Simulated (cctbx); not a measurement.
# Bonding in the diffraction of TlBi₂

TlBi₂ in the hexagonal space group P6/mmm, with a = 5.643 Å and c = 3.558 Å. Static structure factors of the conventional cell, from a PBE density from GPAW (a 450 eV cutoff and 5 × 5 × 7 k-points), are set against those of free spherical atoms at the same places. The geometry is the one relaxed with PBE.

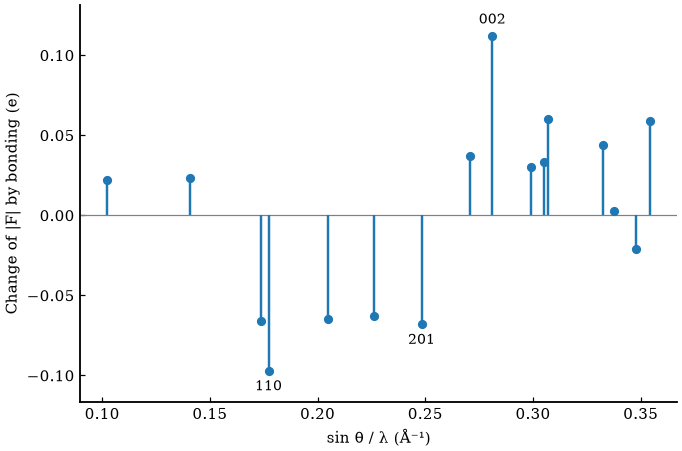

Among the reflections shown the largest change is on 002: |F| goes from 189.99 to 190.10 e, a change of +0.1 %.

| reflection | d (Å) | free atoms (e) | crystal (e) | change (e) |
| --- | --- | --- | --- | --- |
| 100 | 4.887 | 1.64 | 1.66 | 0.022 |
| 001 | 3.558 | 76.57 | 76.59 | 0.023 |
| 101 | 2.876 | 143.29 | 143.22 | −0.066 |
| 110 | 2.822 | 214.79 | 214.69 | −0.097 |
| 200 | 2.444 | 1.37 | 1.31 | −0.065 |
| 111 | 2.211 | 69.45 | 69.39 | −0.063 |
| 201 | 2.014 | 131.24 | 131.17 | −0.068 |
| 210 | 1.847 | 1.45 | 1.48 | 0.037 |

Unless a measurement is named, the values are calculated.

Measured cost of this study's runs, whether or not they are used above (TlBi2), all on 1 thread of Intel Xeon at 2.80GHz (Skylake/Cascade Lake), shared host:

| program | run | level | atoms | k-mesh | cutoff | wall time |
| --- | --- | --- | --- | --- | --- | --- |
| GPAW | SCF and density | PBE | 3 | 7×5×5 | 450 eV | 30 s |
| cctbx | structure factors | – | – | – | – | 0.36 s |

Each time is that of one step. Some steps read the files of earlier runs, which need not all be listed here.
